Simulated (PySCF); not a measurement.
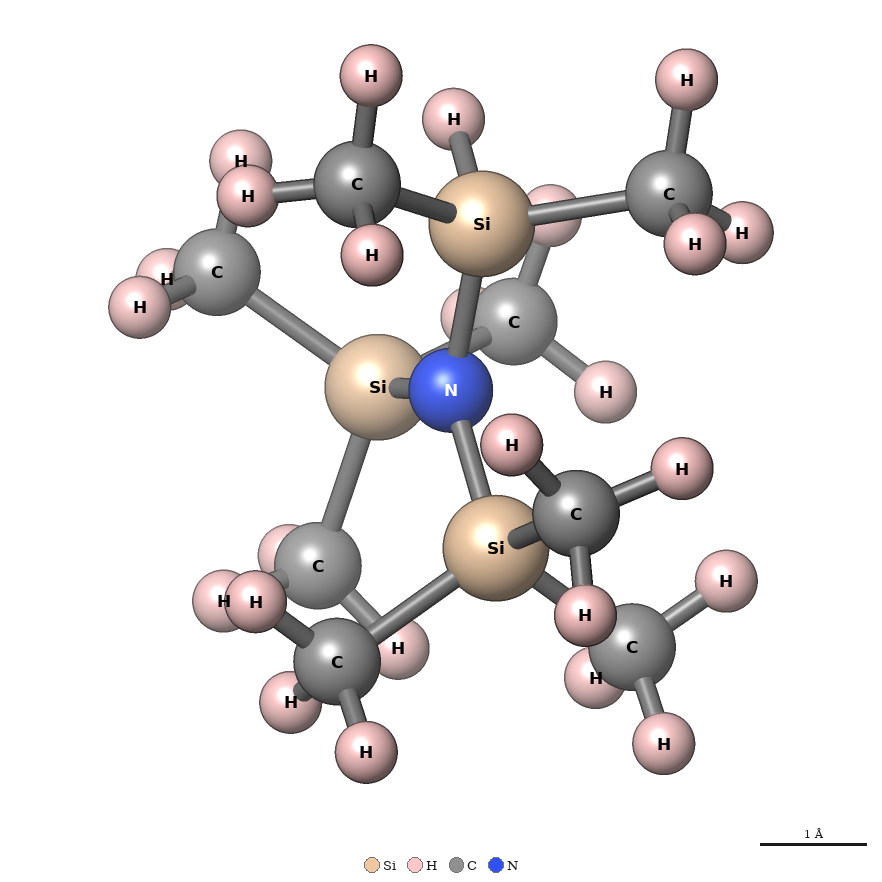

Atoms fade into the background with distance from the viewer. The geometry was computed by an optimisation with PBE0-D3(BJ)/def2-SVP. No frequency run is at hand to confirm it as a minimum. Masses are those of the most abundant isotopes; constants are for the rigid equilibrium geometry.

Question: What kind of rotor is it, and what are its rotational constants in MHz?

Answer: An asymmetric top (C1): A = 639, B = 569, C = 422 MHz. Ray's parameter κ is 0.35, nearer the oblate limit.

Time and hardware: the PBE0-D3(BJ)/def2-SVP geometry optimisation behind this (37 atoms in its input) took 8.5 min of wall time on 2 threads of Intel Xeon 6975P-C, with a peak memory of 2.9 GiB. The host was shared, so the time is rough.
